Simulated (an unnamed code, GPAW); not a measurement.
# A 10-layer slab of Au(110): converging a work function

How do cutoff, mesh, smearing and the dipole layer change the work function of a 10-layer slab of Au(110)?

Program: GPAW 26.7.0 and the unnamed code. Level of theory: unnamed-code plane waves; slab in vacuum with a dipole correction, relaxation, in the first sound run; inputs show where later runs differ. Results are calculated unless marked as measured.

## 1. Set-up

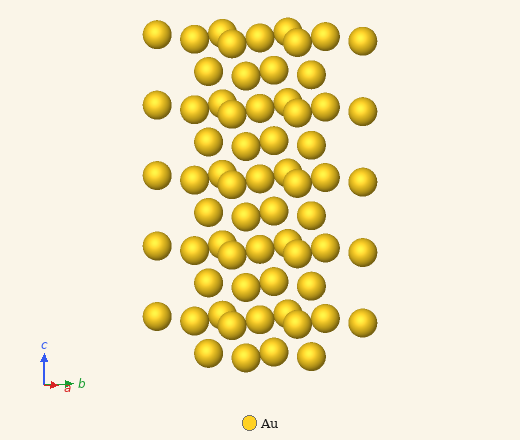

Start, viewed from the side, with the c axis up; gold yellow. 2×2×1 cells are drawn. Some periodic images of atoms are drawn too.

The cell holds 10 atoms: 10 Au. Its edges and angles: a = 4.080 Å, b = 2.885 Å, c = 28.982 Å, α = 90.0°, β = 90.0°, γ = 90.0°. Vacuum lies along c.

## 2. Relaxation

Forces are removed first; all later runs use this geometry. The lowest 5 atoms are held at bulk positions and keep their forces.

input.yaml reads:

```yaml
crystal:
  lattice:
    - [4.08, 0.0, 0.0]
    - [0.0, 2.8849956672, 0.0]
    - [0.0, 0.0, 28.9824805026]
  atoms:
    - { symbol: Au, position: [0.5, 0.5, 0.2760288237] }
    - { symbol: Au, position: [0.0, 0.0, 0.3258001962] }
    - { symbol: Au, position: [0.5, 0.5, 0.3755715687] }
    - { symbol: Au, position: [0.0, 0.0, 0.4253429412] }
    - { symbol: Au, position: [0.5, 0.5, 0.4751143137] }
    - { symbol: Au, position: [0.0, 0.0, 0.5248856863] }
    - { symbol: Au, position: [0.5, 0.5, 0.5746570588] }
    - { symbol: Au, position: [0.0, 0.0, 0.6244284313] }
    - { symbol: Au, position: [0.5, 0.5, 0.6741998038] }
    - { symbol: Au, position: [0.0, 0.0, 0.7239711763] }
kpoints:
  mp_grid: { grid: [8, 11, 1] }
hamiltonian:
  xc: pbe
scf:
  occupations: { method: fermi_dirac, width: 0.1 }
efield:
  axis: 3
  dipole_correction: true
  ramp_width: 0.05
relax:
  f_tol: 0.02
  max_steps: 60
  constraints: [{ sites: [0, 1, 2, 3, 4] }]
output:
  write_potential: true
  write_density: true
  volumetric_format: npy
```

Started as:

```
> dft run input.yaml --threads 4 --pin off --max-ram 8192MiB --backend cpu --events-out ev --progress --plain --runs-dir out
```

Numbers of over 12 decimals in the logs are rounded to 6 here.

The log of the run:

```text
Engine: dft, aarch64-unknown-linux-gnu
Pseudopotentials: kind: paw
Pseudopotential: Au, paw, valence charge 19, recommended cutoff 420 eV (normal), Au.paw
Functional definition: PBE
  parameter kappa = 0.804
  parameter beta = 0.066725
  exchange = pbe_x(kappa = kappa, mu = beta*pi^2/3)
  correlation = pbe_c(beta = beta)
Crystal: 10 atoms, lattice volume = 341.146 Å³
Basis set: ecut = 420 eV, 6677 PW (Γ), exchange–correlation on 60×40×400 points (8 copies of the dense FFT grid, shifted against one another)
Bands: 114, of which v1, the nominal top of the filled ones, is band 95 counted from 1 (94 counted from 0)
Symmetry: 4 space group operations
k-points: 30 of 88
Non-local potential: Au, projectors of the file, l = 0: 3, l = 1: 2, l = 2: 2, l = 3: 1
PAW form: soft (Blöchl's): semilocal exchange-correlation on the pseudo side does not see the compensation charge
PAW one-centre angular grid: Au, 590 points (default); XC on 64 Gauss nodes
Initial density: superposition of atomic densities (neutral atoms: chi_scale 0, normalization atom), corrected by the library's trained network
Initial wavefunctions: pseudopotential atomic-orbital guess
Functional: x = pbe(κ = 0.804, μ = 0.219515), c = pbe(β = 0.066725)
SCF iter   1: F=—  HF=-131491.822904 eV  |F-HF|=—  |Δ(HF+E_count)|=         —  Δρ=3.56e-3  dr2=1.47e0  ethr=1.77e-3  p=0.000 e·Å  D=1.43e-13 V/Å  ΔV_dip=-0.00 eV  dr2_dipole=1.79e-7  V_vac-E_F(+/−)=4.49/4.49 eV  ⟨swp⟩=6.5  Hψ=13418  notcnv=0  defer=166
efield: sawtooth ramp at fractional position 0.9750 (placed from the atoms, in the widest stretch of the axis that holds none; the zero of the levels goes with the place), width 0.0500; the density the first Hamiltonian is built on has a dipole p = 0.000 e·Å; the dipole correction subtracts the counter field D = 1.43e-13 V/Å, which shifts the + side's vacuum level by -0.00 eV against the − side's; the planar-averaged density in the ramp window peaks in size at 1.6e-5 e/Å³
preconditioner: auto → LDOS  [metal: Δε(μ)=0.011 eV  Ē_g=9.187 eV  σ=0.100 eV  W_gap=0.03  n_scr=78 (ndim 8)  ℏωp=21.1 eV  f_vac=0.464  D(μ)=3.16/eV (n_scr^D=10)  β→1.0]
SCF iter   2: F=—  HF=-131491.773315 eV  |F-HF|=—  |Δ(HF+E_count)|=   4.96e-2  Δρ=1.44e-3  dr2=9.69e-3  ethr=7.72e-4  p=-0.000 e·Å  D=-1.26e-5 V/Å  ΔV_dip=0.00 eV  dr2_dipole=4.94e-8  V_vac-E_F(+/−)=4.95/4.95 eV  ⟨swp⟩=2.0  Hψ=4073  notcnv=0  defer=226
SCF iter   3: F=—  HF=-131491.775860 eV  |F-HF|=—  |Δ(HF+E_count)|=   2.55e-3  Δρ=9.20e-4  dr2=5.01e-3  ethr=5.10e-6  p=-0.000 e·Å  D=-3.91e-6 V/Å  ΔV_dip=0.00 eV  dr2_dipole=1.10e-7  V_vac-E_F(+/−)=4.96/4.96 eV  ⟨swp⟩=2.8  Hψ=6894  notcnv=0  defer=226
SCF iter   4: F=—  HF=-131491.774660 eV  |F-HF|=—  |Δ(HF+E_count)|=   1.20e-3  Δρ=1.91e-4  dr2=2.65e-4  ethr=2.64e-6  p=-0.000 e·Å  D=-5.37e-6 V/Å  ΔV_dip=0.00 eV  dr2_dipole=1.85e-8  V_vac-E_F(+/−)=4.98/4.98 eV  ⟨swp⟩=2.3  Hψ=5715  notcnv=0  defer=226
SCF iter   5: F=—  HF=-131491.774622 eV  |F-HF|=—  |Δ(HF+E_count)|=   3.72e-5  Δρ=4.86e-5  dr2=1.38e-5  ethr=1.40e-7  p=-0.000 e·Å  D=-1.20e-6 V/Å  ΔV_dip=0.00 eV  dr2_dipole=2.80e-9  V_vac-E_F(+/−)=4.99/4.99 eV  ⟨swp⟩=2.4  Hψ=5450  notcnv=0  defer=226
SCF iter   6: F=-131491.774622 eV  HF=-131491.774624 eV  |F-HF|=1.80e-6  |Δ(HF+E_count)|=   1.61e-6  Δρ=2.05e-5  dr2=3.18e-6  ethr=5.26e-9  p=-0.000 e·Å  D=-1.33e-6 V/Å  ΔV_dip=0.00 eV  dr2_dipole=2.56e-10  V_vac-E_F(+/−)=4.99/4.99 eV  ⟨swp⟩=12.7  Hψ=29693  notcnv=0
SCF 1 converged in 6 iterations: F = -131491.774622 eV  dr2 = 3.18e-6
  Residual-converged pass: ⟨swp⟩=1.0  Hψ=3540  notcnv=0  max |occ|·‖R‖ = 6.9e-9 eV (tolerance 1.0e-8 eV)  dr2=3.18e-6  dr2_onsite=1.11e-7  max |Δocc| = 3.0e-11
  greatest PAW one-centre occupation: 1.000 electrons in one spin orbital (limit 2), on the Au atom at site 1 (counted from 0), in its partial waves of l = 0
relax step   1: F+E_penalty+E_count = -131491.77462229 eV  Δ(F+E_penalty+E_count) = +0.000e0 eV  max|allowed force component| = 6.889e-1 eV/Å  Δτ_max = 0.0000 Å  (6 SCF iters, dr2 threshold 1.00e-5 eV, accepted)
Initial density: handed on by an earlier stage of this run
Initial wavefunctions: those handed on with the density
iter 1 solved again at ethr=4.64e-5 eV; its pass at ethr=3.10e-3 eV (dr2=8.82e-2 eV) is discarded
SCF iter   1: F=—  HF=-131491.876502 eV  |F-HF|=—  |Δ(HF+E_count)|=         —  Δρ=4.48e-3  dr2=8.29e-2  ethr=4.64e-5  p=-0.000 e·Å  D=-4.72e-6 V/Å  ΔV_dip=0.00 eV  dr2_dipole=1.44e-4  V_vac-E_F(+/−)=5.02/5.02 eV  ⟨swp⟩=2.1  Hψ=13354  notcnv=0  defer=249
efield: sawtooth ramp at fractional position 0.9750 (handed on by an earlier solve), width 0.0500; the density the first Hamiltonian is built on has a dipole p = -0.000 e·Å; the dipole correction subtracts the counter field D = -4.72e-6 V/Å, which shifts the + side's vacuum level by +0.00 eV against the − side's; the planar-averaged density in the ramp window peaks in size at 6.2e-6 e/Å³
preconditioner: auto → LDOS  [metal: Δε(μ)=0.032 eV  Ē_g=9.261 eV  σ=0.100 eV  W_gap=0.08  n_scr=78 (ndim 8)  ℏωp=21.1 eV  f_vac=0.461  D(μ)=3.04/eV (n_scr^D=10)  β→1.0]
SCF iter   2: F=—  HF=-131491.874853 eV  |F-HF|=—  |Δ(HF+E_count)|=   1.65e-3  Δρ=2.69e-3  dr2=6.80e-2  ethr=4.36e-5  p=0.003 e·Å  D=1.80e-3 V/Å  ΔV_dip=-0.05 eV  dr2_dipole=9.29e-3  V_vac-E_F(+/−)=4.95/5.00 eV  ⟨swp⟩=2.3  Hψ=5563  notcnv=0  defer=249
SCF iter   3: F=—  HF=-131491.860681 eV  |F-HF|=—  |Δ(HF+E_count)|=   1.42e-2  Δρ=5.30e-4  dr2=1.68e-3  ethr=3.58e-5  p=-0.001 e·Å  D=-3.14e-4 V/Å  ΔV_dip=0.01 eV  dr2_dipole=5.41e-4  V_vac-E_F(+/−)=5.01/5.00 eV  ⟨swp⟩=2.0  Hψ=5271  notcnv=0  defer=249
SCF iter   4: F=—  HF=-131491.860274 eV  |F-HF|=—  |Δ(HF+E_count)|=   4.07e-4  Δρ=2.82e-4  dr2=4.17e-4  ethr=8.85e-7  p=-0.000 e·Å  D=-2.11e-4 V/Å  ΔV_dip=0.01 eV  dr2_dipole=5.55e-5  V_vac-E_F(+/−)=5.01/5.00 eV  ⟨swp⟩=2.8  Hψ=6016  notcnv=0  defer=249
SCF iter   5: F=—  HF=-131491.860188 eV  |F-HF|=—  |Δ(HF+E_count)|=   8.58e-5  Δρ=1.04e-4  dr2=6.09e-5  ethr=2.20e-7  p=-0.001 e·Å  D=-4.12e-4 V/Å  ΔV_dip=0.01 eV  dr2_dipole=1.34e-5  V_vac-E_F(+/−)=5.01/5.00 eV  ⟨swp⟩=2.0  Hψ=4708  notcnv=0  defer=249
SCF iter   6: F=-131491.860171 eV  HF=-131491.860176 eV  |F-HF|=5.08e-6  |Δ(HF+E_count)|=   1.27e-5  Δρ=2.49e-5  dr2=4.69e-6  ethr=1.56e-8  p=-0.001 e·Å  D=-4.87e-4 V/Å  ΔV_dip=0.01 eV  dr2_dipole=1.40e-6  V_vac-E_F(+/−)=5.01/5.00 eV  ⟨swp⟩=13.1  Hψ=33733  notcnv=0
SCF 2 converged in 6 iterations: F = -131491.860171 eV  dr2 = 4.69e-6
[...]
SCF iter   5: F=—  HF=-131491.896414 eV  |F-HF|=—  |Δ(HF+E_count)|=   4.14e-4  Δρ=1.59e-4  dr2=1.46e-4  ethr=3.65e-7  p=-0.002 e·Å  D=-8.04e-4 V/Å  ΔV_dip=0.02 eV  dr2_dipole=3.58e-5  V_vac-E_F(+/−)=5.02/5.00 eV  ⟨swp⟩=2.0  Hψ=4515  notcnv=0  defer=239
SCF iter   6: F=—  HF=-131491.896389 eV  |F-HF|=—  |Δ(HF+E_count)|=   2.49e-5  Δρ=3.12e-5  dr2=8.45e-6  ethr=7.71e-8  p=-0.002 e·Å  D=-9.34e-4 V/Å  ΔV_dip=0.03 eV  dr2_dipole=3.17e-6  V_vac-E_F(+/−)=5.03/5.00 eV  ⟨swp⟩=2.0  Hψ=5059  notcnv=0  defer=239
SCF iter   7: F=-131491.896387 eV  HF=-131491.896387 eV  |F-HF|=5.65e-8  |Δ(HF+E_count)|=   1.34e-6  Δρ=7.55e-6  dr2=2.33e-7  ethr=7.25e-10  p=-0.002 e·Å  D=-9.77e-4 V/Å  ΔV_dip=0.03 eV  dr2_dipole=9.11e-8  V_vac-E_F(+/−)=5.03/5.00 eV  ⟨swp⟩=12.7  Hψ=28921  notcnv=0
SCF 3 converged in 7 iterations: F = -131491.896387 eV  dr2 = 2.33e-7
  greatest PAW one-centre occupation: 1.000 electrons in one spin orbital (limit 2), on the Au atom at site 6 (counted from 0), in its partial waves of l = 0
relax step   3: F+E_penalty+E_count = -131491.89638743 eV  Δ(F+E_penalty+E_count) = -3.622e-2 eV  max|allowed force component| = 4.820e-2 eV/Å  Δτ_max = 0.1637 Å  (7 SCF iters, dr2 threshold 1.38e-6 eV, accepted)
SCF iter   1: F=—  HF=-131491.898540 eV  |F-HF|=—  |Δ(HF+E_count)|=         —  Δρ=9.62e-4  dr2=3.60e-3  ethr=2.04e-5  p=-0.002 e·Å  D=-9.76e-4 V/Å  ΔV_dip=0.03 eV  dr2_dipole=6.42e-7  V_vac-E_F(+/−)=5.03/5.01 eV  ⟨swp⟩=3.5  Hψ=7833  notcnv=0  defer=244
efield: sawtooth ramp at fractional position 0.9750 (handed on by an earlier solve), width 0.0500; the density the first Hamiltonian is built on has a dipole p = -0.002 e·Å; the dipole correction subtracts the counter field D = -9.76e-4 V/Å, which shifts the + side's vacuum level by +0.03 eV against the − side's; the planar-averaged density in the ramp window peaks in size at 6.9e-6 e/Å³
preconditioner: auto → LDOS  [metal: Δε(μ)=0.049 eV  Ē_g=9.182 eV  σ=0.100 eV  W_gap=0.12  n_scr=78 (ndim 8)  ℏωp=21.1 eV  f_vac=0.454  D(μ)=3.15/eV (n_scr^D=10)  β→1.0]
SCF iter   2: F=—  HF=-131491.898574 eV  |F-HF|=—  |Δ(HF+E_count)|=   3.44e-5  Δρ=7.21e-4  dr2=4.31e-3  ethr=1.90e-6  p=-0.000 e·Å  D=-4.75e-5 V/Å  ΔV_dip=0.00 eV  dr2_dipole=1.04e-3  V_vac-E_F(+/−)=5.00/5.00 eV  ⟨swp⟩=2.7  Hψ=6493  notcnv=0  defer=244
SCF iter   3: F=—  HF=-131491.897735 eV  |F-HF|=—  |Δ(HF+E_count)|=   8.39e-4  Δρ=1.52e-4  dr2=2.46e-4  ethr=1.90e-6  p=-0.002 e·Å  D=-1.05e-3 V/Å  ΔV_dip=0.03 eV  dr2_dipole=9.78e-5  V_vac-E_F(+/−)=5.03/5.00 eV  ⟨swp⟩=2.0  Hψ=5147  notcnv=0  defer=244
SCF iter   4: F=—  HF=-131491.897716 eV  |F-HF|=—  |Δ(HF+E_count)|=   1.91e-5  Δρ=9.54e-5  dr2=5.21e-5  ethr=1.29e-7  p=-0.002 e·Å  D=-9.55e-4 V/Å  ΔV_dip=0.03 eV  dr2_dipole=1.23e-5  V_vac-E_F(+/−)=5.03/5.00 eV  ⟨swp⟩=2.9  Hψ=5685  notcnv=0  defer=244
SCF iter   5: F=—  HF=-131491.897409 eV  |F-HF|=—  |Δ(HF+E_count)|=   3.07e-4  Δρ=3.00e-5  dr2=4.98e-6  ethr=2.74e-8  p=-0.002 e·Å  D=-1.07e-3 V/Å  ΔV_dip=0.03 eV  dr2_dipole=1.17e-6  V_vac-E_F(+/−)=5.03/5.00 eV  ⟨swp⟩=2.0  Hψ=5053  notcnv=0  defer=244
SCF iter   6: F=—  HF=-131491.897408 eV  |F-HF|=—  |Δ(HF+E_count)|=   9.92e-7  Δρ=6.18e-6  dr2=2.40e-7  ethr=2.62e-9  p=-0.002 e·Å  D=-1.10e-3 V/Å  ΔV_dip=0.03 eV  dr2_dipole=2.03e-8  V_vac-E_F(+/−)=5.03/5.00 eV  ⟨swp⟩=2.1  Hψ=5255  notcnv=0  defer=244
SCF iter   7: F=-131491.897408 eV  HF=-131491.897408 eV  |F-HF|=1.33e-8  |Δ(HF+E_count)|=   5.21e-8  Δρ=1.57e-6  dr2=8.43e-9  ethr=5.26e-11  p=-0.002 e·Å  D=-1.11e-3 V/Å  ΔV_dip=0.03 eV  dr2_dipole=8.47e-11  V_vac-E_F(+/−)=5.03/5.00 eV  ⟨swp⟩=11.3  Hψ=25627  notcnv=0
SCF 4 converged in 7 iterations: F = -131491.897408 eV  dr2 = 8.43e-9
relax step   4: F+E_penalty+E_count = -131491.89740788 eV  Δ(F+E_penalty+E_count) = -1.020e-3 eV  max|allowed force component| = 6.940e-3 eV/Å  Δτ_max = 0.0333 Å  (7 SCF iters, accepted)
NSCF: frozen V_eff on 30 k-points
the band table was solved once a step of the walk had ended and its energy, with any forces and stress, was formed, with the checks that follow a solve (18328 applications of the Hamiltonian). They found nothing against the state; the energy, forces and stress were not computed again (output.eigenvalues in the input reference)
WARN: The input density's exchange-correlation potential varies sharply where the density is thin. Do not read a vacuum level from v_tot or v_xc, or from such a field of the output density. On a cell that repeats whose density bears no net charge and no dipole along the vacuum's axis use v_es (v_loc + v_h of the components); under efield.dipole_correction with no amplitude use v_es + v_field, which holds any external [...]
SCF converged after 7 iterations
Free energy (F): -131491.897408 eV
Harris-Foulkes:  -131491.897408 eV  (|F-HF|=1.33e-8)
Internal energy: -131491.796084 eV  (E = F + TS)
E sigma→0 (E₀):  -131491.846746 eV
Entropy (-TS):   -0.101324 eV (-10.132 meV/atom)
Fermi energy:    7.719925 eV
Dipole field:    D = -0.001099 V/Å  (p = -0.002072 e·Å, saw-weighted, corrected)
Work function:   Φ+ = 5.0316 eV   Φ− = 4.9997 eV
Levels:          The Fermi level and band energies are counted from a zero that moves with the ramp; work functions are not
--- Per-component energies (eV) ---
  E_band       = -4461.437094
  E_kinetic    = 6045.433428
  E_local      = -337857.859006  (includes V_loc(G=0)·N_el)
  E_nonlocal   = 744.080196
  E_hartree    = 166486.018050
  E_xc         = -2276.388231
  E_vxc        = -2747.030446  (∫ρ·V_xc dr)
  E_paw        = -97068.611963  (= ΣΔE_a)
  E_vpaw       = -3618.134052  (= ΣTr[D̂ρ^β])
  E_aug_tail   = 0.014528  (compensation charges beyond the density's cutoff)
  E_efield     = 0.000001  (sawtooth field / dipole correction)
  E_vefield    = 0.024139  (∫n·V_field dr)
  E_ewald      = 132435.516914
  E_smearing   = -0.101324  (= −TS)
  E_closure    = -0.000000  (closes the sum)
  Σ components = -131491.897408   (vs F -131491.897408, Δ=0.00e0)
--- Forces (eV/Å), atoms counted from 1 ---
  atom   1  Au     0.00000000     0.00000000    -0.02822828
  atom   2  Au     0.00000000     0.00000000    -0.68162647
  atom   3  Au     0.00000000     0.00000000     0.02017675
  atom   4  Au     0.00000000     0.00000000     0.17826936
  atom   5  Au     0.00000000     0.00000000     0.50249223
  atom   6  Au     0.00000000     0.00000000    -0.00184684
  atom   7  Au     0.00000000     0.00000000     0.00161791
  atom   8  Au     0.00000000     0.00000000     0.00402876
  atom   9  Au     0.00000000     0.00000000    -0.00190684
  atom  10  Au     0.00000000     0.00000000     0.00693963
  max |Σ_I F_I| component: 8.38e-5 eV/Å
--- Band table (eV; the first three rows and the last of 30) ---
  k-point 0: bands = [... 91 lower, 5.9206, 6.1327, 6.1912, 6.2400, 7.1240, 8.3941, 9.5673, 9.9685, ... 15 higher]
  k-point 1: bands = [... 91 lower, 5.9036, 6.0393, 6.1824, 6.2885, 7.2464, 8.5794, 10.1666, 10.1746, ... 15 higher]
  k-point 2: bands = [... 91 lower, 6.0294, 6.0809, 6.1737, 6.4159, 7.5971, 9.0817, 10.7195, 11.5258, ... 15 higher]
  k-point 29: bands = [... 91 lower, 7.4687, 8.5677, 8.5897, 9.7451, 9.7477, 10.6100, 10.6744, 11.2330, ... 15 higher]
--- Relaxed structure (4 steps of the walk, 4 accepted, 0 SCFs on fresh bases) ---
  F+E_penalty+E_count = -131491.89740788 eV   max|allowed force component| = 6.940e-3 eV/Å
  atoms:
    - { symbol: Au, position: [0.5, 0.5, 0.2760288237] }
    - { symbol: Au, position: [0.0, 0.0, 0.325800] }
    - { symbol: Au, position: [0.5, 0.5, 0.375572] }
    - { symbol: Au, position: [0.0, 0.0, 0.425343] }
    - { symbol: Au, position: [0.5, 0.5, 0.475114] }
    - { symbol: Au, position: [0.0, 0.0, 0.528065] }
    - { symbol: Au, position: [0.5, 0.5, 0.580800] }
    - { symbol: Au, position: [0.0, 0.0, 0.631983] }
    - { symbol: Au, position: [0.5, 0.5, 0.687249] }
    - { symbol: Au, position: [0.0, 0.0, 0.733931] }
```

The job ended after 3.9 min (4 threads of Arm Neoverse N1, shared host; peak memory 1.5 GiB; 15 min of CPU time).

Relaxation path:

```tsv
step	energy less that of the first step (eV)	largest force component (eV/Å)
1	0.0000	0.6889
2	-0.0855	0.1485
3	-0.1218	0.0482
4	-0.1228	0.0069
```

Forces are held to the 4 operations that the run works with; a distortion that breaks them can't arise in this run.

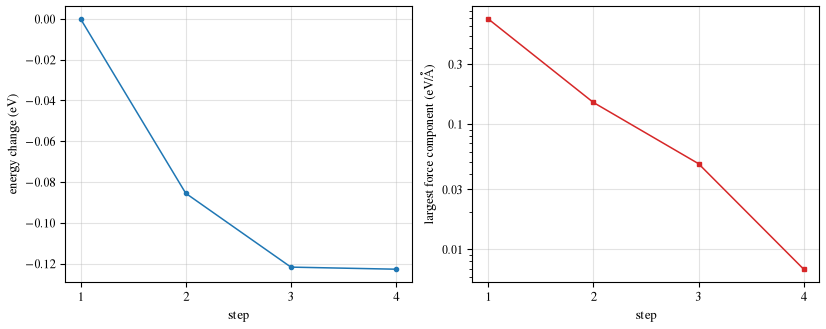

Energy and largest force along the relaxation.

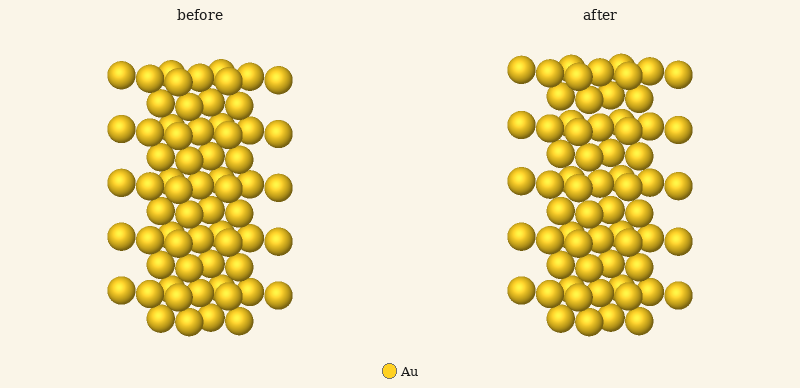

Before and after, at one scale.

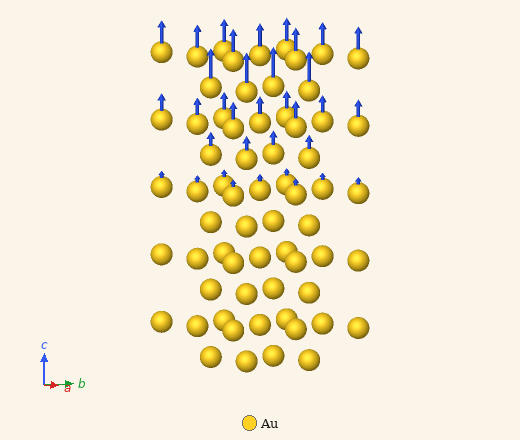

Displacements in the relaxation, exaggerated; the longest in the cell stands for 0.38 Å. 2×2×1 cells are drawn. Some periodic images of atoms are drawn too.

The atoms that moved most (Å):

```tsv
atom	dx	dy	dz	length
Au9	0.000	0.000	0.378	0.378
Au10	0.000	0.000	0.289	0.289
Au8	0.000	0.000	0.219	0.219
Au7	0.000	0.000	0.178	0.178
Au6	0.000	0.000	0.092	0.092
```

This step gave:

```yaml
free_energy: -131491.8974 eV
smearing_term_ts: 0.1013 eV
symmetry_operations: 4
upper_work_function: 5.032 eV
lower_work_function: 5.000 eV
dipole_along_the_normal: -0.002072 e·Å
dipole_field: -0.001099 V/Å
vacuum_level_above: 12.75 eV
vacuum_level_below: 12.72 eV
```

The electrostatic potential energy of an electron (with the applied field's), less the Fermi level, planar mean oscillates, so the rows of the table below give means over windows of 1.45 Å about each position, cut where the curve ends. Its maxima inside the range that stand out by 2 % of the span (Å: eV): 8.7: -7.14, 10.1: -7.53, 11.6: -7.57, 13.0: -7.54, 14.5: -6.03, 16.1: -6.05, 17.5: -6.76, 19.1: -4.88, 20.7: -8.54. Its minima: 8.1: -8.89, 9.4: -9.59, 10.9: -9.74, 12.3: -9.75, 13.8: -9.57, 15.4: -9.36, 16.8: -9.43, 18.3: -9.33, 20.0: -9.50, 21.2: -9.13.

Table of electrostatic potential energy of an electron (with the applied field's), less the Fermi level, planar mean by z; means over each step:

```tsv
z (Å)	electrostatic potential energy of an electron (with the applied field's), less the Fermi level, planar mean (eV)
0.72	5.00
2.17	5.00
3.62	5.00
5.07	4.98
6.52	3.71
7.97	-6.92
9.42	-8.52
10.87	-8.69
12.32	-8.70
13.77	-8.32
15.22	-7.96
16.67	-8.03
18.12	-8.05
19.57	-7.54
21.02	-8.35
22.47	2.27
23.92	4.98
25.37	5.03
26.82	5.03
28.27	5.03
```

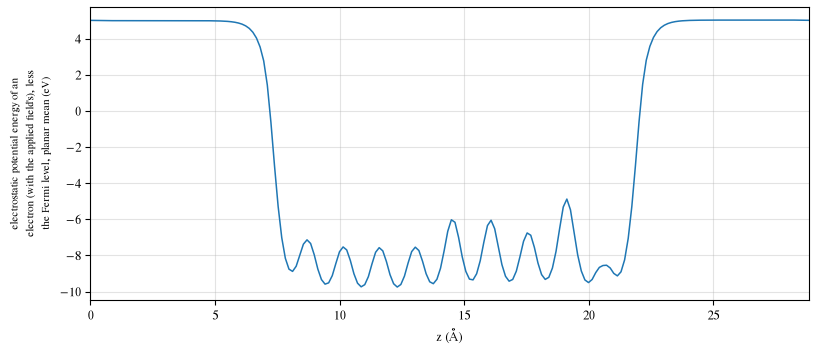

Electrostatic potential energy of an electron (with the applied field's), less the Fermi level, planar mean against z.

(Part 1 of 3 ends here.)

[Logs are printed without paths, hosts, clocks, repeated set-up lines and the standing remarks that a program may print on its own settings, such as how far it seeks lower states.]

[Hosts, paths, dates, database ids (printed as entryN), source tags and the programs' standing remarks are cut or masked in the printed files.]
